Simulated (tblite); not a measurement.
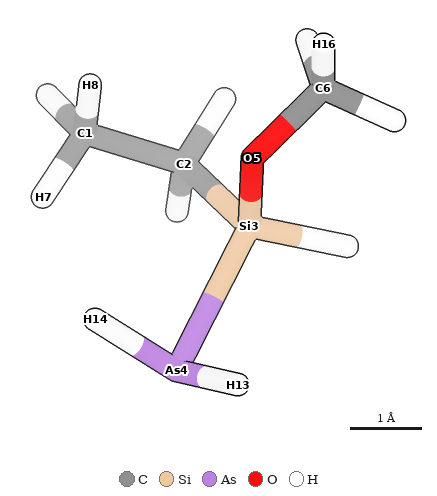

Figure 1. The input geometry (stick view, seen at a tilt; atoms are numbered from 1 in the order of the input).

**C3H11AsOSi: geometry relaxation**

- system: C3H11AsOSi
- method: GFN2-xTB geometry optimisation, gas phase (tblite 0.8.0)

### Log
```
step      E/eV     max force
  0    -550.02596    2.497
  1    -550.23669    1.500
  2    -550.33364    0.818
  3    -550.35470    0.503
  4    -550.37503    0.297
  5    -550.38481    0.295
  6    -550.40408    0.369
  7    -550.41576    0.293
  8    -550.42577    0.229
  9    -550.43193    0.277
 10    -550.43735    0.238
 11    -550.44299    0.194
 12    -550.44988    0.219
 13    -550.45682    0.187
 14    -550.46234    0.171
 15    -550.46630    0.147
 16    -550.46959    0.142
 17    -550.47274    0.166
 18    -550.47599    0.172
 19    -550.47929    0.141
 20    -550.48249    0.135
 21    -550.48568    0.180
 22    -550.48914    0.218
 23    -550.49222    0.164
 24    -550.49413    0.088
 25    -550.49539    0.083
 26    -550.49660    0.109
 27    -550.49784    0.126
 28    -550.49895    0.091
 29    -550.49982    0.091
 30    -550.50071    0.079
 31    -550.50197    0.095
 32    -550.50357    0.100
 33    -550.50507    0.097
 34    -550.50615    0.083
 35    -550.50691    0.057
 36    -550.50756    0.065
 37    -550.50816    0.053
 38    -550.50863    0.054
 39    -550.50901    0.048
 40    -550.50938    0.045
 41    -550.50979    0.047
 42    -550.51018    0.043
 43    -550.51048    0.048
 44    -550.51073    0.038
 45    -550.51100    0.049
 46    -550.51128    0.045
 47    -550.51156    0.039
 48    -550.51181    0.039
 49    -550.51202    0.036
 50    -550.51218    0.029
 51    -550.51230    0.026
 52    -550.51242    0.024
 53    -550.51257    0.032
 54    -550.51276    0.037
 55    -550.51294    0.038
 56    -550.51312    0.041
 57    -550.51331    0.038
 58    -550.51354    0.048
 59    -550.51382    0.050
 60    -550.51409    0.037
 61    -550.51433    0.036
 62    -550.51457    0.045
 63    -550.51489    0.052
 64    -550.51534    0.068
 65    -550.51589    0.072
 66    -550.51638    0.062
 67    -550.51672    0.045
 68    -550.51698    0.039
 69    -550.51724    0.046
 70    -550.51754    0.058
 71    -550.51791    0.069
 72    -550.51832    0.066
 73    -550.51865    0.072
 74    -550.51924    0.067
 75    -550.52003    0.085
 76    -550.52104    0.089
 77    -550.52163    0.065
 78    -550.52199    0.036
 79    -550.52216    0.052
 80    -550.52229    0.045
 81    -550.52246    0.042
 82    -550.52275    0.043
 83    -550.52293    0.032
 84    -550.52311    0.029
 85    -550.52327    0.029
 86    -550.52342    0.031
 87    -550.52356    0.027
 88    -550.52362    0.051
 89    -550.52379    0.032
 90    -550.52389    0.025
 91    -550.52411    0.027
 92    -550.52422    0.028
 93    -550.52456    0.040
 94    -550.52486    0.043
 95    -550.52500    0.082
 96    -550.52545    0.030
 97    -550.52584    0.028
 98    -550.52204    0.356
 99    -550.52646    0.047
100    -550.52681    0.033
101    -550.51857    0.504
102    -550.52714    0.028
103    -550.52740    0.026
104    -550.51805    0.525
105    -550.52769    0.024
106    -550.52791    0.022
107    -550.52534    0.326
108    -550.52828    0.030
109    -550.52850    0.043
110    -550.52853    0.164
111    -550.52892    0.070
112    -550.52907    0.071
113    -550.52988    0.128
114    -550.53042    0.055
115    -550.53093    0.045
116    -550.53136    0.059
117    -550.53196    0.068
118    -550.53305    0.051
119    -550.53236    0.250
120    -550.53469    0.061
121    -550.53537    0.058
122    -550.53527    0.223
123    -550.53732    0.052
124    -550.53801    0.054
125    -550.54060    0.127
126    -550.54192    0.073
127    -550.54392    0.077
128    -550.54523    0.081
129    -550.54636    0.075
130    -550.54792    0.107
131    -550.54974    0.110
132    -550.55102    0.134
133    -550.55255    0.096
134    -550.55417    0.069
135    -550.55538    0.074
136    -550.55665    0.088
137    -550.55776    0.083
138    -550.55902    0.092
139    -550.56023    0.075
140    -550.56125    0.078
141    -550.56218    0.080
142    -550.56329    0.098
143    -550.56444    0.117
144    -550.56598    0.104
145    -550.56802    0.081
146    -550.56944    0.093
147    -550.57147    0.101
148    -550.57296    0.090
149    -550.57412    0.092
150    -550.57513    0.079
151    -550.57648    0.105
152    -550.57804    0.101
153    -550.57924    0.095
154    -550.58001    0.091
155    -550.58091    0.081
156    -550.58269    0.124
157    -550.58463    0.174
158    -550.58742    0.214
159    -550.59037    0.202
160    -550.59333    0.146
161    -550.59546    0.101
162    -550.59700    0.103
163    -550.59823    0.113
164    -550.59954    0.096
165    -550.60043    0.148
166    -550.60145    0.130
167    -550.60327    0.095
168    -550.60505    0.085
169    -550.60699    0.108
170    -550.60908    0.110
171    -550.61164    0.102
172    -550.61413    0.091
173    -550.61351    0.196
174    -550.61675    0.106
175    -550.61756    0.091
176    -550.61952    0.085
177    -550.61997    0.075
178    -550.62142    0.066
179    -550.62258    0.070
180    -550.62370    0.059
181    -550.62437    0.048
182    -550.62486    0.047
183    -550.62527    0.052
184    -550.62573    0.048
185    -550.62620    0.050
186    -550.62662    0.048
187    -550.62691    0.060
188    -550.62729    0.048
189    -550.62769    0.039
190    -550.62823    0.041
191    -550.62848    0.043
192    -550.62881    0.050
193    -550.62917    0.048
194    -550.62964    0.054
195    -550.63005    0.058
196    -550.63033    0.040
197    -550.63048    0.026
198    -550.63058    0.020
199    -550.63067    0.026
200    -550.63074    0.026
201    -550.63081    0.016
202    -550.63085    0.014
203    -550.63087    0.010
204    -550.63088    0.011
205    -550.63089    0.009
206    -550.63090    0.006
207    -550.63091    0.005
208    -550.63092    0.006
209    -550.63092    0.005
210    -550.63093    0.005
211    -550.63093    0.005
212    -550.63094    0.006
213    -550.63094    0.006
214    -550.63095    0.008
215    -550.63097    0.009
216    -550.63098    0.008
217    -550.63099    0.007
218    -550.63100    0.009
219    -550.63101    0.010
220    -550.63102    0.008
221    -550.63104    0.009
222    -550.63106    0.012
223    -550.63108    0.012
224    -550.63111    0.011
225    -550.63113    0.010
226    -550.63115    0.008
227    -550.63116    0.008
228    -550.63117    0.008
229    -550.63118    0.007
230    -550.63120    0.007
231    -550.63121    0.006
232    -550.63122    0.006
233    -550.63122    0.005
234    -550.63123    0.005
235    -550.63123    0.005
236    -550.63124    0.005
237    -550.63124    0.004
238    -550.63124    0.004
239    -550.63124    0.003
240    -550.63125    0.004
241    -550.63125    0.004
242    -550.63125    0.005
243    -550.63126    0.005
244    -550.63126    0.009
245    -550.63127    0.010
246    -550.63128    0.010
247    -550.63130    0.011
248    -550.63132    0.009
249    -550.63134    0.011
250    -550.63137    0.012
251    -550.63139    0.014
252    -550.63142    0.015
253    -550.63144    0.012
254    -550.63146    0.011
255    -550.63147    0.009
256    -550.63149    0.011
257    -550.63150    0.010
258    -550.63152    0.008
259    -550.63153    0.006
260    -550.63153    0.004
261    -550.63153    0.004
262    -550.63153    0.004
263    -550.63154    0.003
264    -550.63154    0.003
```

### Trajectory as extended XYZ (Å, eV, eV/Å), 6 of the 12 frames kept, from step=0 to step=264
```
17
Properties=species:S:1:pos:R:3:forces:R:3 step=0 energy=-550.02596
C     1.9188   -0.8088    0.1441    0.0420  -0.1360   0.0900
C     0.8396   -0.7659   -0.9524    0.4490  -1.0390   0.1350
Si   -0.4268    0.5535   -0.5946   -0.7770   1.2530   1.4680
As    0.5551    2.6574   -0.7557   -0.3020   0.0970   1.0770
O    -1.0943    0.3526    0.9994    0.1980  -0.3150  -2.4690
C    -2.0607   -0.6699    0.9549   -0.4480  -0.1900   1.2950
H     2.4505    0.1667    0.1877   -0.2830  -0.6210   0.0290
H     1.4549   -1.0152    1.1368    0.4050   0.1910  -0.7460
H     2.6492   -1.6103   -0.0818   -0.3090   0.4820   0.2350
H     0.3320   -1.7570   -0.9907    0.5050   0.4920  -0.1830
H     1.3171   -0.5648   -1.9259   -0.2020  -0.2480   0.3200
H    -1.5036    0.4737   -1.6099   -0.0290  -0.1300   0.1440
H    -0.7028    3.3482   -0.1146    0.7580  -0.3350  -0.2140
H     1.2499    2.4836    0.6436   -0.4530   0.2360  -0.6550
H    -1.6090   -1.6350    0.6648   -0.3070   0.3830  -0.0350
H    -2.4712   -0.7944    1.9915    0.3040   0.1270  -0.7070
H    -2.9055   -0.4026    0.2928    0.4490  -0.2480   0.2140
17
Properties=species:S:1:pos:R:3:forces:R:3 step=48 energy=-550.51181
C     1.9148   -0.8037    0.0958    0.0050  -0.0040   0.0090
C     0.8553   -0.8069   -1.0002    0.0150  -0.0120   0.0060
Si   -0.4306    0.5952   -0.7708    0.0200   0.0180   0.0020
As    0.6094    2.6530   -0.5157    0.0150  -0.0110   0.0030
O    -1.2718    0.4397    0.6186    0.0200   0.0230  -0.0100
C    -2.0731   -0.6278    1.0286    0.0060  -0.0200   0.0060
H     2.4344    0.1571    0.1214   -0.0180   0.0030  -0.0080
H     1.4559   -0.9700    1.0691    0.0140   0.0140   0.0100
H     2.6595   -1.5822   -0.0662   -0.0190  -0.0090  -0.0090
H     0.3639   -1.7813   -1.0201   -0.0130   0.0020   0.0010
H     1.3451   -0.6902   -1.9684   -0.0050   0.0080  -0.0080
H    -1.3518    0.4828   -1.9219   -0.0070   0.0100  -0.0050
H    -0.6414    3.3076   -0.0207   -0.0120  -0.0010  -0.0140
H     0.9883    2.3577    0.9045   -0.0020   0.0090   0.0070
H    -1.5704   -1.5822    0.8665    0.0140  -0.0360   0.0070
H    -2.2787   -0.5052    2.0919   -0.0160  -0.0020   0.0220
H    -3.0156   -0.6318    0.4776   -0.0170   0.0080  -0.0180
17
Properties=species:S:1:pos:R:3:forces:R:3 step=96 energy=-550.52545
C     1.9481   -0.8257   -0.0015   -0.0180  -0.0030  -0.0080
C     0.7832   -0.8239   -0.9853   -0.0080   0.0020  -0.0200
Si   -0.3992    0.6481   -0.6664   -0.0170  -0.0070   0.0050
As    0.8020    2.5835   -0.2321    0.0090  -0.0120   0.0120
O    -1.2435    0.4112    0.7120   -0.0020   0.0080   0.0190
C    -2.0290   -0.6999    1.0307   -0.0110   0.0000   0.0070
H     2.5488    0.0796   -0.1240   -0.0100  -0.0130  -0.0070
H     1.5798   -0.8490    1.0237    0.0170  -0.0250   0.0020
H     2.5957   -1.6880   -0.1540    0.0090   0.0140   0.0070
H     0.2343   -1.7640   -0.9010    0.0180   0.0040   0.0050
H     1.1698   -0.7846   -2.0041    0.0290  -0.0040  -0.0050
H    -1.3478    0.6695   -1.8005    0.0060   0.0100  -0.0090
H    -0.3817    3.4598   -0.5007   -0.0100   0.0100  -0.0020
H     0.4517    2.5704    1.2236   -0.0120   0.0020  -0.0200
H    -1.4154   -1.6012    1.0983    0.0010   0.0090   0.0130
H    -2.5017   -0.5113    1.9947    0.0010  -0.0110   0.0120
H    -2.8021   -0.8624    0.2769   -0.0040   0.0160  -0.0120
17
Properties=species:S:1:pos:R:3:forces:R:3 step=168 energy=-550.60505
C     1.9493   -0.8481   -0.1019   -0.0070  -0.0130   0.0100
C     0.7770   -0.6856   -1.0634   -0.0150  -0.0170   0.0000
Si   -0.4483    0.6475   -0.4259    0.0070  -0.0030   0.0040
As    0.7276    2.4686    0.3766   -0.0050   0.0440  -0.0330
O    -1.1684    0.2200    0.9777   -0.0130   0.0300   0.0300
C    -2.0543   -0.8371    1.1857   -0.0110  -0.0100   0.0060
H     2.5164    0.0841   -0.0296   -0.0070  -0.0190  -0.0190
H     1.5840   -1.0994    0.8934    0.0360  -0.0080   0.0040
H     2.6270   -1.6369   -0.4267    0.0000   0.0260  -0.0070
H     0.2784   -1.6490   -1.1801   -0.0520  -0.0030   0.0230
H     1.1514   -0.4176   -2.0527    0.0190   0.0330   0.0180
H    -1.5120    0.7486   -1.4483    0.0270   0.0510  -0.0500
H     0.9326    3.0387   -1.0050   -0.0230  -0.0400   0.0710
H    -0.4917    3.3218    0.5449    0.0090  -0.0280  -0.0590
H    -1.5168   -1.7888    1.1918   -0.0260   0.0050   0.0160
H    -2.5427   -0.6855    2.1498    0.0380  -0.0420  -0.0080
H    -2.8164   -0.8694    0.4035    0.0230  -0.0050  -0.0040
17
Properties=species:S:1:pos:R:3:forces:R:3 step=216 energy=-550.63098
C     1.8842   -0.8237   -0.0915    0.0050   0.0020   0.0020
C     0.7001   -0.6239   -1.0308    0.0030   0.0020   0.0030
Si   -0.5069    0.7074   -0.3607   -0.0070  -0.0030  -0.0020
As    0.6298    2.5369    0.4693    0.0000  -0.0030  -0.0030
O    -1.2343    0.2218    1.0194    0.0010  -0.0020   0.0040
C    -2.0032   -0.9295    1.1947   -0.0010   0.0000   0.0020
H     2.4293    0.1159    0.0316    0.0040   0.0000   0.0000
H     1.5453   -1.1497    0.8908    0.0000   0.0020  -0.0010
H     2.5776   -1.5696   -0.4778    0.0000   0.0010  -0.0020
H     0.1822   -1.5753   -1.1658   -0.0020   0.0030   0.0000
H     1.0716   -0.3313   -2.0141   -0.0020   0.0000  -0.0010
H    -1.5302    0.8779   -1.4166    0.0000  -0.0010  -0.0010
H     1.3118    2.7600   -0.8522    0.0040   0.0000   0.0000
H    -0.4383    3.4979    0.0474    0.0000  -0.0020   0.0000
H    -1.4130   -1.8243    0.9850   -0.0020   0.0000  -0.0030
H    -2.3424   -0.9581    2.2303   -0.0030   0.0010   0.0010
H    -2.8705   -0.9202    0.5311    0.0000   0.0010   0.0000
17
Properties=species:S:1:pos:R:3:forces:R:3 step=264 energy=-550.63154
C     1.9230   -0.7895   -0.1159    0.0000   0.0000   0.0000
C     0.7013   -0.6419   -1.0160    0.0010  -0.0010   0.0000
Si   -0.5056    0.6914   -0.3492    0.0000   0.0000   0.0000
As    0.6379    2.5098    0.4946    0.0000   0.0000   0.0010
O    -1.2473    0.2074    1.0241    0.0000   0.0000   0.0000
C    -2.0445   -0.9266    1.1850    0.0000   0.0000   0.0000
H     2.4643    0.1586   -0.0574    0.0000  -0.0010   0.0010
H     1.6251   -1.0724    0.8929    0.0020  -0.0010  -0.0020
H     2.6076   -1.5471   -0.4951   -0.0010   0.0010   0.0000
H     0.1946   -1.6053   -1.0971    0.0000   0.0000   0.0010
H     1.0306   -0.3800   -2.0226    0.0000  -0.0010   0.0000
H    -1.5205    0.8700   -1.4118   -0.0020   0.0000  -0.0010
H     1.3245    2.7386   -0.8237    0.0000   0.0000   0.0000
H    -0.4244    3.4790    0.0773   -0.0010   0.0000   0.0000
H    -1.4740   -1.8339    0.9747    0.0010   0.0010  -0.0010
H    -2.3945   -0.9536    2.2170    0.0000   0.0000   0.0000
H    -2.9049   -0.8923    0.5132    0.0000   0.0000   0.0000
```

The run was set up as follows.

### Input file
```
{"job": {"xc": "GFN2-xTB", "basis": "xTB", "kind": "relax"}, "charge": 0, "multiplicity": 1}
C      1.918800    -0.808800     0.144100
C      0.839600    -0.765900    -0.952400
Si    -0.426800     0.553500    -0.594600
As     0.555100     2.657400    -0.755700
O     -1.094300     0.352600     0.999400
C     -2.060700    -0.669900     0.954900
H      2.450500     0.166700     0.187700
H      1.454900    -1.015200     1.136800
H      2.649200    -1.610300    -0.081800
H      0.332000    -1.757000    -0.990700
H      1.317100    -0.564800    -1.925900
H     -1.503600     0.473700    -1.609900
H     -0.702800     3.348200    -0.114600
H      1.249900     2.483600     0.643600
H     -1.609000    -1.635000     0.664800
H     -2.471200    -0.794400     1.991500
H     -2.905500    -0.402600     0.292800
```

The first line tells a small driver script what to run in tblite; the rest is the geometry in Å.

Command:
```bash
OMP_NUM_THREADS=1 python <driver script> task.json out
```

### Key numbers

```json
{"quantity": "outcome", "value": "converged"}
{"quantity": "total energy", "value": "−550.6315 eV"}
{"quantity": "hardware", "value": "1 CPU thread, shared host"}
{"quantity": "wall time", "value": "1.9 s"}
{"quantity": "peak memory", "value": "0.18 GiB"}
```

Hardware used: one thread of Arm Neoverse V1. The machine was shared with other jobs.
